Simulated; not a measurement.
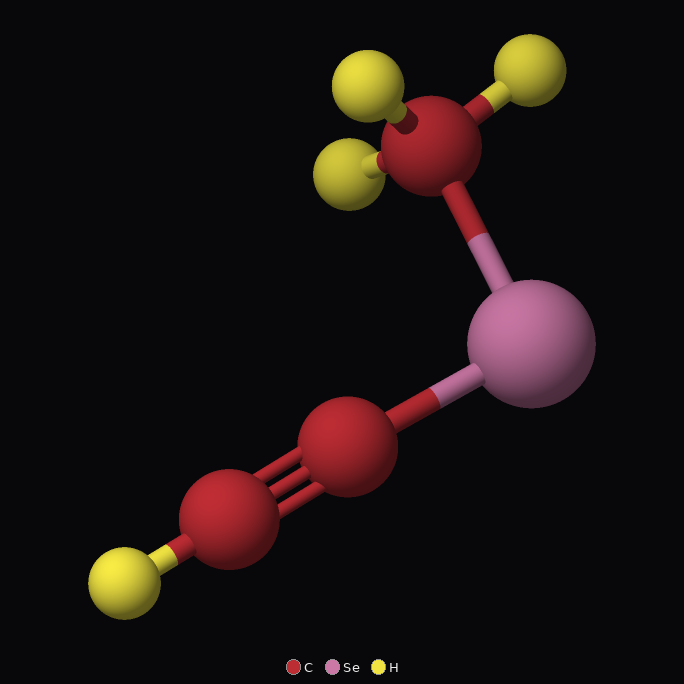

The picture shows the input geometry.

The calculation was set up as follows.

```yaml
crystal:
  periodic: [false, false, false]
  atoms:
    - {symbol: C, position_ang: [2.287062, 0.571874, 0.083007]}
    - {symbol: C, position_ang: [1.328661, -0.093831, 0.383917]}
    - {symbol: Se, position_ang: [-0.076108, -1.139295, 0.880947]}
    - {symbol: C, position_ang: [-1.452527, -0.247694, -0.170906]}
    - {symbol: H, position_ang: [3.132282, 1.161290, -0.184235]}
    - {symbol: H, position_ang: [-1.541436, 0.788593, 0.145622]}
    - {symbol: H, position_ang: [-1.206545, -0.314656, -1.227785]}
    - {symbol: H, position_ang: [-2.379191, -0.783480, 0.033534]}
basis:
  gaussian: {orbitals: "6-31G*"}
hamiltonian: {xc: {name: BLYP}, dispersion: d3bjatm}
md: {timestep: 0.5 fs, n_steps: 50, ensemble: nvt_nose_hoover, temperature: 700, initial_velocities: maxwell_boltzmann, seed: 453}
```

Command:

```sh
dft run in.yaml --threads 2 --pin off --events-out ev --progress --plain --max-ram 4352MiB
```

Result (its end):

```
mean field -68514.73374545 eV, -2517.8700241909 hartree, gradient 1.9e-5 eV, S^2 0.000000; 1 other end points of the search recorded, 0 dependent functions left out
the calculation of the forces begins
reference -68514.73402576 eV, -2517.8700344919 hartree; 28, 28 occupied and 60, 60 virtual orbitals, 1037 factors
md step    50: t =    25.00 fs  T =   325.9 K  F+E_penalty+E_count = -68515.07730545 eV  E_kin = 0.252721 eV  conserved = -68514.83209568 eV  (49 SCF iters)
Total energy: -68515.07758576 eV, -2517.8826600890 hartree
Atom 0 at     2.374439     0.590090     0.038737 Å, force     0.166128    -0.011120     0.267103 eV/Å
Atom 1 at     1.453264    -0.110512     0.488162 Å, force     0.092337     0.704752    -0.858167 eV/Å
Atom 2 at    -0.079663    -1.134192     0.877765 Å, force     0.263401    -0.003655    -0.181823 eV/Å
Atom 3 at    -1.606219    -0.275850    -0.209851 Å, force    -0.506358    -2.355862     2.198415 eV/Å
Atom 4 at     3.250041     1.220896    -0.248254 Å, force    -1.156388    -0.847786     0.412452 eV/Å
Atom 5 at    -1.781696     0.633004     0.258029 Å, force    -0.511076     2.066657     1.019364 eV/Å
Atom 6 at    -1.383179    -0.126289    -1.204059 Å, force     0.724198    -0.014422    -2.598312 eV/Å
Atom 7 at    -2.496122    -0.958434    -0.039864 Å, force     0.927758     0.461435    -0.259032 eV/Å
Dipole moment:    -0.268867     0.172928    -0.190985 e Å
```

The run converged.

The run behind this (8 atoms in its input) took 65 s of wall time on 2 threads of Arm Neoverse V1. The host was shared, so the time is rough. The program was a development build.
